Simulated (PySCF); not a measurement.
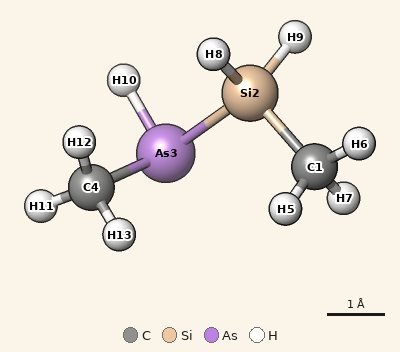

This is the input geometry for a relaxation of C2H9AsSi. Style: ball-and-stick. Shown at a tilt.

The start comes from GFN2-xTB. Its atoms were then displaced at random by about 0.01 Å.

Computed with PBE0-D3(BJ)/def2-SVP geometry optimisation, gas phase (PySCF).

```xyz
13

C    -1.9218    0.5655   -0.6288
Si   -0.8378   -0.8998   -0.2079
As    1.2207   -0.5700   -1.2383
C     2.0455    0.6080    0.1608
H    -1.5342    1.5097   -0.2464
H    -2.9469    0.4822   -0.2322
H    -2.0208    0.7050   -1.7107
H    -0.7561   -1.0022    1.2601
H    -1.4912   -2.1140   -0.6728
H     1.7909   -1.8432   -0.6317
H     3.0762    0.7200    0.0179
H     1.8524    0.2176    1.1741
H     1.5290    1.6043    0.0843
```

Where does the relaxation end?

Answer. Over 6 geometry steps the energy falls by 15.0 kJ/mol. The largest move after the best rigid fit is that of H12, 0.17 Å. Largest moves by element: H 0.17 Å, As 0.10 Å, C 0.09 Å, Si 0.04 Å. Some distances before and after: C4–H11 1.047 → 1.099 Å, Si2–As3 2.325 → 2.369 Å, Si2–H9 1.455 → 1.497 Å, Si2–H8 1.474 → 1.500 Å. Among the angles between lasting bonds that change: As3–Si2–H9 112.0° → 108.3°, As3–C4–H11 111.9° → 108.7°, As3–Si2–H8 113.7° → 111.0°. The run took 72 s on 1 thread of Arm Neoverse N1 (shared host).

Step by step:

| step | E − E(0), kJ/mol |
| --- | --- |
| 0 | 0.00 |
| 1 | -13.84 |
| 2 | -14.82 |
| 3 | -14.92 |
| 4 | -14.94 |
| 5 | -14.96 |
| 6 | -14.96 |

The structure at the end:

```xyz
13

C    -1.8989    0.6084   -0.5919
Si   -0.8625   -0.9199   -0.2232
As    1.2757   -0.6531   -1.2080
C     1.9617    0.6380    0.1305
H    -1.4430    1.5059   -0.1464
H    -2.9156    0.5043   -0.1829
H    -1.9782    0.7665   -1.6783
H    -0.7508   -1.1159    1.2593
H    -1.5027   -2.1396   -0.8100
H     1.8242   -1.9024   -0.5227
H     3.0497    0.7317    0.0053
H     1.7388    0.3400    1.1639
H     1.5072    1.6193   -0.0670
```

After the run, drawn alike:

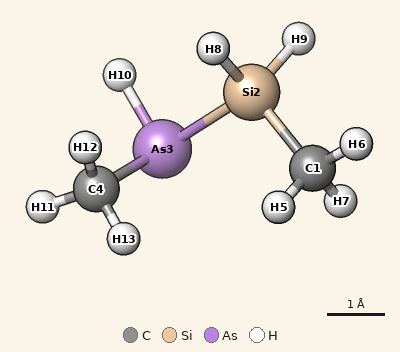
